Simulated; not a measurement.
# HfNH$_{3}$Cl$_{3}$F: geometry relaxation (part 1 of 2)

The run: geometry relaxation of HfNH$_{3}$Cl$_{3}$F. Method and program: RKS PBE/def2-SVP.

The input holds or restrains some coordinates. It belongs to a series of runs on one base structure; here: pulled along the bonds that form and break, towards end B. Figures and captions count atoms from 1; the log counts them from 0 in places.

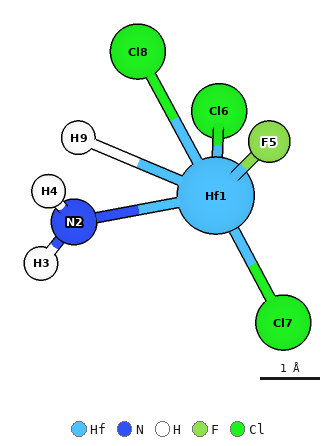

**Figure 1.** The starting structure (ball-and-stick view, seen at a tilt; atoms are numbered from 1 in the order of the input). Sticks mark near contacts.

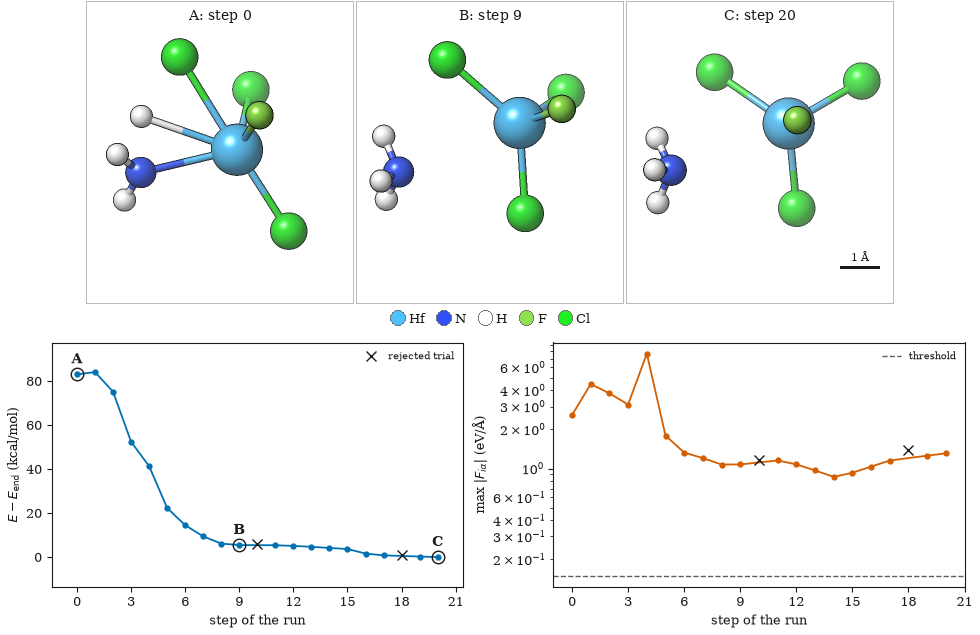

**Figure 2.** Frames of the restrained relaxation (ball-and-stick view, seen at a tilt) above the curves, on which the letters mark them (the first geometry is step 0 here and step 1 in the log).

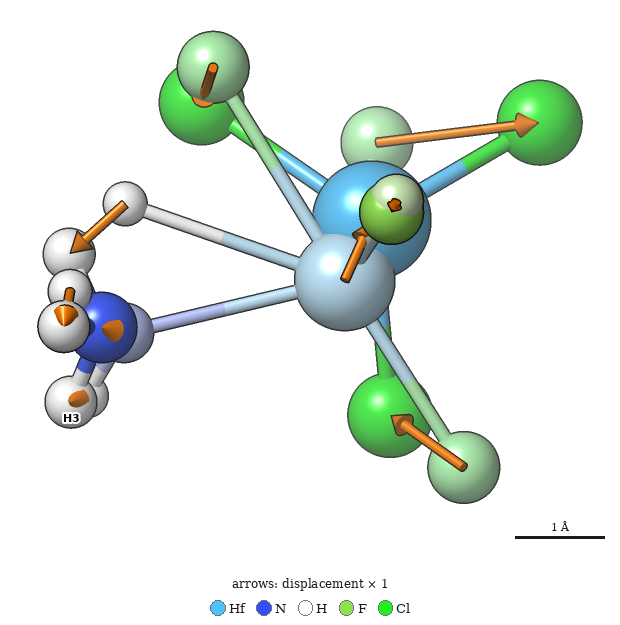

**Figure 3.** Start (faint) and end (solid) with the displacements as orange arrows, at true length (ball-and-stick view, seen at a tilt). The two geometries are laid on each other by the best rigid fit. Cl6 moves most after the best rigid fit: 2.02 Å. Largest moves by element: Cl 2.02 Å, H 0.85 Å, Hf 0.80 Å, N 0.49 Å, F 0.16 Å. Among the contacts that change: Hf1–N2 2.560 → 3.389 Å, Hf1–H9 2.622 → 3.447 Å, N2–H9 1.452 → 1.043 Å, Hf1–Cl8 2.820 → 2.481 Å. New bonds form: N2–H9 (1.45 → 1.04 Å). Bonds break: Hf1–N2 (2.56 → 3.39 Å). Among the angles that change: Cl7–Hf1–Cl8 173.5° → 116.6°, Cl6–Hf1–Cl8 64.5° → 104.5°, F5–Hf1–Cl8 75.6° → 114.0°. Over 20 geometry steps the energy falls by 83.1 kcal/mol. Largest force component: 2.6 eV/Å at the start, 1.3 eV/Å at the end. The line search rejected the trial steps at points 10, 18 (counted from 0) and went back. (Atoms are counted from 1 in the order of the input.)

The input and output of the run follow.

Input file:
```yaml
crystal:
  periodic: [false, false, false]
  atoms:
    - { symbol: Hf, position_ang: [0.0, 0.0, 0.0] }
    - { symbol: "N", position_ang: [0.0, 0.0, 2.56] }
    - { symbol: H, position_ang: [-0.877, -0.2713, 3.09] }
    - { symbol: H, position_ang: [0.877, 0.2713, 3.09] }
    - { symbol: F, position_ang: [1.8671, 0.0, -0.6593] }
    - { symbol: Cl, position_ang: [-1.1869, 2.0563, -0.8392] }
    - { symbol: Cl, position_ang: [-1.1869, -2.0563, -0.8392] }
    - { symbol: Cl, position_ang: [1.0572, 2.4585, 0.8892] }
    - { symbol: H, position_ang: [0.5567, 1.2946, 2.2106] }
basis:
  gaussian: { orbitals: def2-SVP }
hamiltonian:
  xc: pbe
relax:
  f_tol: 0.15
  max_steps: 25
  restrain:
    - { distance: [0, 7], at: 2.52, k: 30.0 }
    - { distance: [8, 1], at: 1.06, k: 30.0 }
    - { distance: [0, 1], at: 3.41, k: 30.0 }
    - { distance: [8, 7], at: 2.57, k: 30.0 }
```

Launched with:
```bash
dft run input.yaml --threads 4 --pin off --max-ram 5120MiB --backend cpu --events-out ev --progress --plain --runs-dir out
```

What the program printed:
```
The last accepted step is kept in [file] (removed where the run ends without a failure and the disk answers)
Engine: dft, aarch64-unknown-linux-gnu
Functional definition: PBE
  parameter kappa = 0.804
  parameter beta = 0.06672455060314922
  exchange = pbe_x(kappa = kappa, mu = beta*pi^2/3)
  correlation = pbe_c(beta = beta)
1393 factors; their error is unknown
mean field evaluation 1: about -43091.4600 eV, gradient 7.0e1 eV
mean field evaluation 2: about -42842.9454 eV, gradient 3.3e2 eV
mean field evaluation 4: about -43098.2435 eV, gradient 4.3e1 eV
mean field evaluation 8: about -43101.9581 eV, gradient 5.5e-1 eV
mean field evaluation 16: about -43101.8501 eV, gradient 2.7e-3 eV
mean field -43101.85007021 eV, -1583.9637745969 hartree, gradient 1.6e-5 eV, S^2 0.000000; 0 other end points of the search recorded, 0 dependent functions left out
the calculation of the forces begins
reference -43101.85014741 eV, -1583.9637774340 hartree; 41, 41 occupied and 88, 88 virtual orbitals, 1393 factors
relax step   1: F+E_penalty+E_count = -43101.85007021 eV  Δ(F+E_penalty+E_count) = +0.000e0 eV  max|allowed force component| = 2.581e0 eV/Å  E_restraint = 22.69112378 eV  max|allowed force component, restraints' pulls added| = 2.457e1 eV/Å  Δτ_max = 0.0000 Å  (32 SCF iters, accepted)
  distance Hf 0 - Cl 7 = 2.8200 Å
  distance H 8 - N 1 = 1.4519 Å
  distance Hf 0 - N 1 = 2.5600 Å
  distance H 8 - Cl 7 = 1.8306 Å
these checks for a lower state are left out or cut short: starts, cluster_reference, orbital_swaps, neighbouring_geometries, increment
1393 factors; their error is unknown
mean field -43101.80649084 eV, -1583.9621730847 hartree, gradient 1.6e-5 eV, S^2 0.000000; 0 other end points of the search recorded, 0 dependent functions left out
[... from here on the field's lines of each further geometry are left out, up to the last ...]
relax step   2: F+E_penalty+E_count = -43101.80649084 eV  Δ(F+E_penalty+E_count) = +4.358e-2 eV  max|allowed force component| = 4.466e0 eV/Å  E_restraint = 9.27504707 eV  max|allowed force component, restraints' pulls added| = 1.437e1 eV/Å  Δτ_max = 0.1949 Å  (40 SCF iters, accepted)
relax step   3: F+E_penalty+E_count = -43102.19458188 eV  Δ(F+E_penalty+E_count) = -3.881e-1 eV  max|allowed force component| = 3.789e0 eV/Å  E_restraint = 2.43238027 eV  max|allowed force component, restraints' pulls added| = 6.286e0 eV/Å  Δτ_max = 0.1947 Å  (35 SCF iters, accepted)
relax step   4: F+E_penalty+E_count = -43103.18220494 eV  Δ(F+E_penalty+E_count) = -9.876e-1 eV  max|allowed force component| = 3.109e0 eV/Å  E_restraint = 0.18490005 eV  max|allowed force component, restraints' pulls added| = 2.934e0 eV/Å  Δτ_max = 0.1945 Å  (37 SCF iters, accepted)
relax step   5: F+E_penalty+E_count = -43103.66104496 eV  Δ(F+E_penalty+E_count) = -4.788e-1 eV  max|allowed force component| = 7.660e0 eV/Å  E_restraint = 0.02673387 eV  max|allowed force component, restraints' pulls added| = 7.664e0 eV/Å  Δτ_max = 0.1948 Å  (35 SCF iters, accepted)
relax step   6: F+E_penalty+E_count = -43104.48598665 eV  Δ(F+E_penalty+E_count) = -8.249e-1 eV  max|allowed force component| = 1.792e0 eV/Å  E_restraint = 0.01439748 eV  max|allowed force component, restraints' pulls added| = 1.570e0 eV/Å  Δτ_max = 0.1948 Å  (36 SCF iters, accepted)
relax step   7: F+E_penalty+E_count = -43104.82430317 eV  Δ(F+E_penalty+E_count) = -3.383e-1 eV  max|allowed force component| = 1.326e0 eV/Å  E_restraint = 0.02748317 eV  max|allowed force component, restraints' pulls added| = 1.243e0 eV/Å  Δτ_max = 0.1950 Å  (36 SCF iters, accepted)
relax step   8: F+E_penalty+E_count = -43105.04509136 eV  Δ(F+E_penalty+E_count) = -2.208e-1 eV  max|allowed force component| = 1.203e0 eV/Å  E_restraint = 0.02634485 eV  max|allowed force component, restraints' pulls added| = 7.947e-1 eV/Å  Δτ_max = 0.1997 Å  (35 SCF iters, accepted)
relax step   9: F+E_penalty+E_count = -43105.18613176 eV  Δ(F+E_penalty+E_count) = -1.410e-1 eV  max|allowed force component| = 1.074e0 eV/Å  E_restraint = 0.02720803 eV  max|allowed force component, restraints' pulls added| = 2.677e-1 eV/Å  Δτ_max = 0.1950 Å  (36 SCF iters, accepted)
relax step  10: F+E_penalty+E_count = -43105.21561996 eV  Δ(F+E_penalty+E_count) = -2.949e-2 eV  max|allowed force component| = 1.075e0 eV/Å  E_restraint = 0.02688804 eV  max|allowed force component, restraints' pulls added| = 7.146e-2 eV/Å  Δτ_max = 0.2000 Å  (35 SCF iters, accepted)
relax step  11: F+E_penalty+E_count = -43105.19054153 eV  Δ(F+E_penalty+E_count) = +2.508e-2 eV  max|allowed force component| = 1.168e0 eV/Å  E_restraint = 0.02407184 eV  max|allowed force component, restraints' pulls added| = 7.708e-1 eV/Å  Δτ_max = 0.1950 Å  (30 SCF iters, rejected (line search))
relax step  12: F+E_penalty+E_count = -43105.21921268 eV  Δ(F+E_penalty+E_count) = -3.593e-3 eV  max|allowed force component| = 1.154e0 eV/Å  E_restraint = 0.02597358 eV  max|allowed force component, restraints' pulls added| = 2.837e-1 eV/Å  Δτ_max = 0.0968 Å  (30 SCF iters, accepted)
relax step  13: F+E_penalty+E_count = -43105.23203762 eV  Δ(F+E_penalty+E_count) = -1.282e-2 eV  max|allowed force component| = 1.077e0 eV/Å  E_restraint = 0.02638001 eV  max|allowed force component, restraints' pulls added| = 7.436e-2 eV/Å  Δτ_max = 0.0999 Å  (31 SCF iters, accepted)
relax step  14: F+E_penalty+E_count = -43105.24937638 eV  Δ(F+E_penalty+E_count) = -1.734e-2 eV  max|allowed force component| = 9.666e-1 eV/Å  E_restraint = 0.02933081 eV  max|allowed force component, restraints' pulls added| = 4.922e-1 eV/Å  Δτ_max = 0.1472 Å  (35 SCF iters, accepted)
relax step  15: F+E_penalty+E_count = -43105.27291744 eV  Δ(F+E_penalty+E_count) = -2.354e-2 eV  max|allowed force component| = 8.628e-1 eV/Å  E_restraint = 0.03121978 eV  max|allowed force component, restraints' pulls added| = 8.106e-1 eV/Å  Δτ_max = 0.1944 Å  (35 SCF iters, accepted)
relax step  16: F+E_penalty+E_count = -43105.29332767 eV  Δ(F+E_penalty+E_count) = -2.041e-2 eV  max|allowed force component| = 9.275e-1 eV/Å  E_restraint = 0.01949431 eV  max|allowed force component, restraints' pulls added| = 8.509e-1 eV/Å  Δτ_max = 0.1773 Å  (36 SCF iters, accepted)
relax step  17: F+E_penalty+E_count = -43105.38311522 eV  Δ(F+E_penalty+E_count) = -8.979e-2 eV  max|allowed force component| = 1.035e0 eV/Å  E_restraint = 0.02878712 eV  max|allowed force component, restraints' pulls added| = 3.036e-1 eV/Å  Δτ_max = 0.1996 Å  (35 SCF iters, accepted)
relax step  18: F+E_penalty+E_count = -43105.41889160 eV  Δ(F+E_penalty+E_count) = -3.578e-2 eV  max|allowed force component| = 1.152e0 eV/Å  E_restraint = 0.03119266 eV  max|allowed force component, restraints' pulls added| = 6.385e-1 eV/Å  Δτ_max = 0.1956 Å  (36 SCF iters, accepted)
relax step  19: F+E_penalty+E_count = -43105.41179043 eV  Δ(F+E_penalty+E_count) = +7.101e-3 eV  max|allowed force component| = 1.383e0 eV/Å  E_restraint = 0.02747674 eV  max|allowed force component, restraints' pulls added| = 9.952e-1 eV/Å  Δτ_max = 0.1941 Å  (36 SCF iters, rejected (line search))
relax step  20: F+E_penalty+E_count = -43105.44179801 eV  Δ(F+E_penalty+E_count) = -2.291e-2 eV  max|allowed force component| = 1.256e0 eV/Å  E_restraint = 0.03186997 eV  max|allowed force component, restraints' pulls added| = 2.021e-1 eV/Å  Δτ_max = 0.0964 Å  (29 SCF iters, accepted)
the calculation of the forces begins
reference -43105.45327734 eV, -1584.0961900167 hartree; 41, 41 occupied and 88, 88 virtual orbitals, 1393 factors
relax step  21: F+E_penalty+E_count = -43105.45320008 eV  Δ(F+E_penalty+E_count) = -1.140e-2 eV  max|allowed force component| = 1.308e0 eV/Å  E_restraint = 0.03377710 eV  max|allowed force component, restraints' pulls added| = 3.900e-2 eV/Å  Δτ_max = 0.1000 Å  (35 SCF iters, accepted)
  distance Hf 0 - Cl 7 = 2.4812 Å
  distance H 8 - N 1 = 1.0433 Å
  distance Hf 0 - N 1 = 3.3893 Å
  distance H 8 - Cl 7 = 2.5765 Å
1393 factors; their error is unknown
mean field evaluation 192: about -43105.5524 eV, gradient 1.9e0 eV
mean field -43105.45320008 eV, -1584.0961871774 hartree, gradient 1.5e-5 eV, S^2 0.000000; 1 other end points of the search recorded, 0 dependent functions left out
the calculation of the forces begins
reference -43105.45327734 eV, -1584.0961900167 hartree; 41, 41 occupied and 88, 88 virtual orbitals, 1393 factors
Total energy: -43105.45327734 eV, -1584.0961900167 hartree
Atom 0 at    -0.059587     0.647897    -0.466885 Å, force     0.127821     0.802906     1.308298 eV/Å
Atom 1 at     0.447854    -0.064033     2.807747 Å, force    -0.136024     0.590755    -0.507331 eV/Å
Atom 2 at    -0.335390    -0.463543     3.341795 Å, force     0.039003     0.012712    -0.022207 eV/Å
Atom 3 at     1.315473    -0.394832     3.248470 Å, force    -0.006223     0.010492    -0.026302 eV/Å
Atom 4 at     1.622101    -0.223932    -0.642324 Å, force    -0.013433     0.002282    -0.000747 eV/Å
Atom 5 at    -0.455325     1.516078    -2.602298 Å, force     0.015015    -0.005924     0.005040 eV/Å
Atom 6 at    -1.818196    -0.872953    -0.132955 Å, force    -0.014859     0.003825    -0.008734 eV/Å
Atom 7 at    -0.015773     2.637618     1.014847 Å, force    -0.061193    -0.832946    -0.825001 eV/Å
Atom 8 at     0.406043     0.970801     2.933704 Å, force     0.049892    -0.584101     0.076983 eV/Å
Dipole moment:     0.081791    -0.158089     0.621429 e Å
```

Trajectory as extended XYZ (Å, eV, eV/Å), 21 frames, from step=1 to step=21:
```
9
Properties=species:S:1:pos:R:3:forces:R:3 step=1 energy=-43101.85007
Hf    0.0000    0.0000    0.0000    1.1461   2.0744   0.5262
N     0.0000    0.0000    2.5600    1.5188   1.6524  -2.5815
H    -0.8770   -0.2713    3.0900    1.2503   0.9982  -0.1048
H     0.8770    0.2713    3.0900   -0.9068  -1.8627   0.4620
F     1.8671    0.0000   -0.6593   -2.1388  -0.6455   0.4187
Cl   -1.1869    2.0563   -0.8392   -0.3418  -2.2775  -0.3158
Cl   -1.1869   -2.0563   -0.8392    0.8656   1.5099   0.7039
Cl    1.0572    2.4585    0.8892    0.4534  -1.4674   1.8499
H     0.5567    1.2946    2.2106   -1.8468   0.0182  -0.9584
9
Properties=species:S:1:pos:R:3:forces:R:3 step=2 energy=-43101.80649
Hf    0.0291    0.0934   -0.1632    0.1973   1.4788   1.5915
N     0.0181    0.0501    2.6807    1.3473   2.4528  -4.4657
H    -0.8724   -0.2609    3.1080    0.6910   1.0701   0.5455
H     0.8934    0.2565    3.1251    1.0469  -2.2195   2.2109
F     1.8618   -0.0070   -0.6639   -0.5046  -0.6442  -0.4352
Cl   -1.1955    2.0347   -0.8479   -0.9449  -1.4562  -0.9519
Cl   -1.1752   -2.0356   -0.8311    0.8536   1.5170   0.5573
Cl    1.0734    2.4634    0.7709    0.5229  -1.3347   1.3096
H     0.4744    1.1586    2.3234   -3.2095  -0.8642  -0.3620
9
Properties=species:S:1:pos:R:3:forces:R:3 step=3 energy=-43102.19458
Hf    0.0593    0.1924   -0.2989   -0.3375   0.3596   2.1294
N     0.0375    0.0984    2.7809    0.8695   1.3757  -3.7889
H    -0.8659   -0.2403    3.1263    0.5456   0.7767   0.7012
H     0.9375    0.2052    3.1877    1.3425  -2.4781   2.3798
F     1.8720   -0.0202   -0.6847    0.7573  -0.6888  -0.8815
Cl   -1.2263    2.0197   -0.8788   -1.6514  -0.3285  -1.4157
Cl   -1.1569   -2.0028   -0.8216    0.8637   1.5939   0.4842
Cl    1.0945    2.4436    0.6518    0.5114  -1.1662   0.9621
H     0.3556    1.0570    2.4394   -2.9010   0.5558  -0.5704
```

The PBE/def2-SVP relaxation behind this (9 atoms in its input) took 37 s of wall time on 4 threads of Arm Neoverse V2, with a peak memory of 0.2 GiB. The host was shared with other jobs. The program was a development build.
